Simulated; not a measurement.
Single-point calculation, with input and output: SiCl₂ (charge −1)

The run: single-point calculation of SiCl₂, charge −1, multiplicity 2. Method and program: SVWN5/def2-TZVPP, UKS.

The geometry was optimised with r2SCAN/def2-SVP.

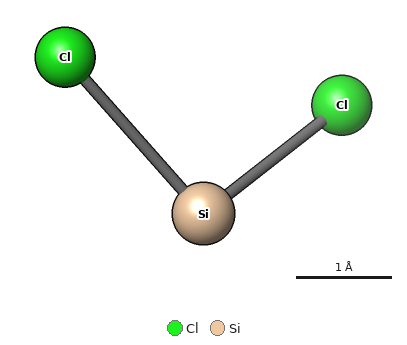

Fig. 1: The input geometry (ball-and-stick view, seen at a tilt).

Key numbers

| quantity | value |
| --- | --- |
| outcome | converged |
| total energy | −1205.929438 hartree |
| basis functions | 126 |
| ⟨S²⟩ | 0.752 |
| SCF solution under orbital rotations | stable |
| hardware | 1 thread of Arm Neoverse V1, 112 GiB of memory available, shared host |
| wall time | 1.9 s |
| peak memory | 0.14 GiB |

Input file
```yaml
crystal:
  periodic: [false, false, false]
  atoms:
    - {symbol: Cl, position_ang: [0.328386, 1.700153, 0.367561]}
    - {symbol: Si, position_ang: [-0.850187, -0.011510, -0.465889]}
    - {symbol: Cl, position_ang: [0.521801, -1.688643, 0.098328]}
basis:
  gaussian:
    orbitals: def2-TZVPP
magnetization:
  spin_polarized: true
  initial_magnetization: 1
total_charge: -1
hamiltonian:
  xc: {name: SVWN5}
```

Command:
```bash
dft run in.yaml --threads 1 --pin off --max-ram 3480MiB --events-out events.jsonl --progress --plain --runs-dir runs
```

What the program printed
```
Functional definition: SVWN5
  name "SVWN5"
  exchange = slater_x
  correlation = vwn5_c
876 factors; their error is unknown
mean field evaluation 1: about -32814.0813 eV, gradient 1.4e1 eV
mean field evaluation 2: about -32812.3256 eV, gradient 2.3e1 eV
mean field evaluation 4: about -32815.0389 eV, gradient 1.1e0 eV
mean field evaluation 8: about -32815.0117 eV, gradient 1.5e-2 eV
mean field evaluation 16: about -32815.0117 eV, gradient 4.1e-6 eV
mean field -32815.01168859 eV, -1205.9294367419 hartree, gradient 4.1e-6 eV, S^2 0.752192; 0 other end points of the search recorded, 0 dependent functions left out
reference -32815.01171436 eV, -1205.9294376891 hartree; 25, 24 occupied and 101, 102 virtual orbitals, 876 factors
Total energy: -32815.01171436 eV, -1205.9294376891 hartree
```
